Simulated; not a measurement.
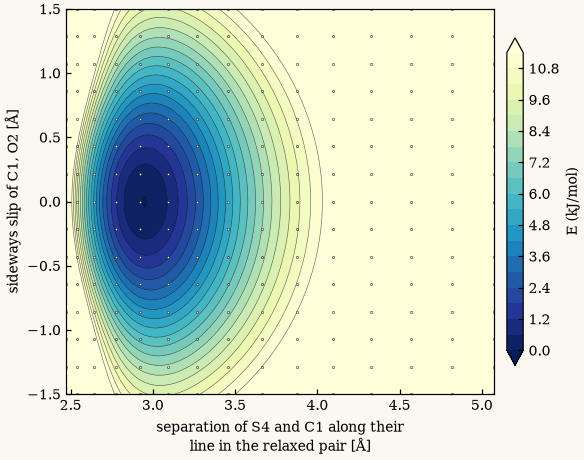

The pair CO···O₂S. The first coordinate is: separation of S4 and C1 along their line in the relaxed pair; the second: sideways slip of C1, O2. Nothing is relaxed (both partners rigid). The grid has 15 × 15 points. Points are written as (first, second). All energies are given in kJ/mol relative to the lowest grid point. Theory: RKS SPW92 (LDA)/def2-SVPD.

The picture shows filled contours, dots at the grid points, one colour for all values above the top of the scale. Between grid points the surface is interpolated.

> Estimate the position of the minimum and the force constants in these coordinates.

The interpolated minimum is at the first coordinate ≈ 2.945 Å, sideways slip of C1, O2 ≈ 0.000 Å. The curvatures there are about 0.74 eV/Å² and 0.15 eV/Å², with a cross term of about 0 eV/Å². Round the minimum the two coordinates are nearly uncoupled. (1 eV is 96.5 kJ/mol.)

Run time: the run behind this (5 atoms in its input) took 13 min on one thread of Arm Neoverse N1. Command: `dft run input.yaml --threads 1 --pin off --max-ram 2560MiB --backend cpu --events-out ev --progress --plain --runs-dir out`. The host was shared, and the program was a development build.
